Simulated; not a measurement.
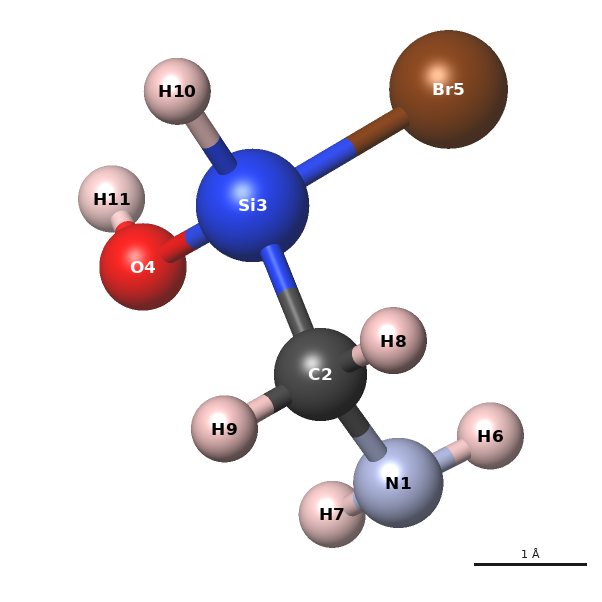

The view is orthographic, and the bar gives the scale. The geometry was computed by an optimisation with PBE0-D4/def2-TZVP. No frequency run is at hand to confirm it as a minimum.

Write Cartesian coordinates in Å in the frame of the picture: x to the right, y up, z towards the viewer, origin at the mean of the atomic positions.

```xyz
11
CH6BrNOSi
N    0.89  -1.53   0.08
C    0.19  -0.56   0.92
Si  -0.42   0.95   0.01
O   -1.40   0.40  -1.18
Br   1.34   1.99  -0.91
H    1.71  -1.11  -0.33
H    0.30  -1.82  -0.69
H    0.84  -0.26   1.74
H   -0.67  -1.05   1.39
H   -1.09   1.98   0.85
H   -1.68   1.01  -1.87
```

Run time: the PBE0-D4/def2-TZVP relaxation behind this (11 atoms in its input) took 15 s of wall time on one NVIDIA H100 GPU, with 2 threads of AMD EPYC 7R13. The host and GPU were shared, and the program was a development build.
